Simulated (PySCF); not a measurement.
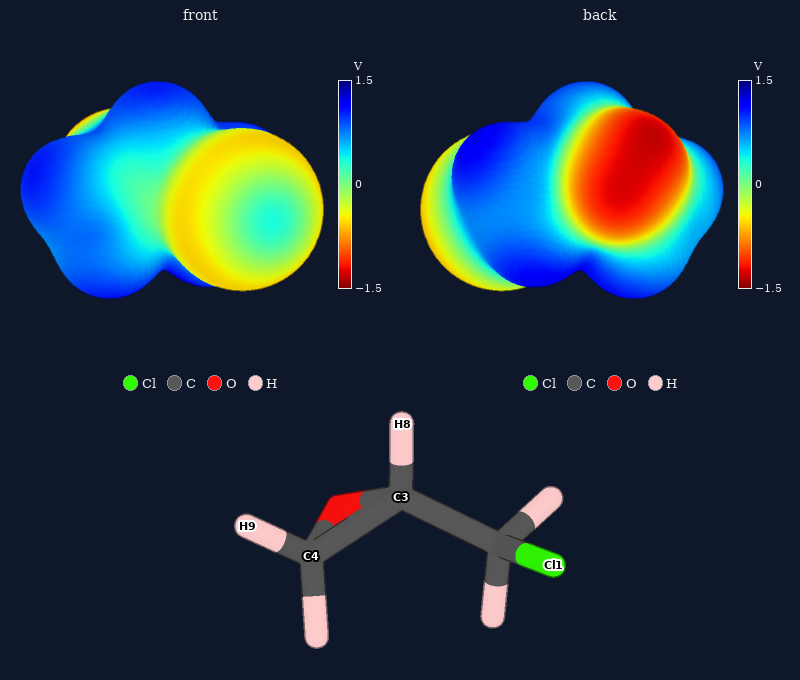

C3H5ClO. The molecular electrostatic potential painted on the density surface at 0.002 e/bohr³, seen from the front and from behind; red is negative and blue positive. The bare structure is drawn below in the same view.

Geometry: PBE0-D3(BJ)/def2-SVP.

These are results of CAM-B3LYP/def2-SVPD, SCF density, gas phase in PySCF, not measurements.

```xyz
10

Cl    2.0702    0.7841    1.0778
C     1.2082   -0.1762   -0.1556
C    -0.1717    0.3695   -0.3749
C    -1.3120   -0.1451    0.3790
O    -1.0851   -0.5295   -0.9609
H     1.1556   -1.2184    0.1874
H     1.8020   -0.1380   -1.0795
H    -0.2124    1.4001   -0.7546
H    -2.1828    0.4998    0.5499
H    -1.1473   -0.9232    1.1358
```

Which sites attract a positive test charge, and which a negative one?

Answer. A positive charge is drawn to the negative regions and a negative charge to the positive ones. The most negative region (about −1.3 V) lies over O5, the most positive (about +1.2 V) over H6 and H7. Cl1 shows a σ-hole: about +0.3 V at the tip opposite its bond, against about −0.5 V on its flanks. O5 is a likely acceptor of a hydrogen bond.

The TDDFT CAM-B3LYP/def2-SVPD run behind this (10 atoms in its input) took 96 s of wall time on one thread of Arm Neoverse V2, with a peak memory of 0.66 GiB. The host was shared with other jobs.
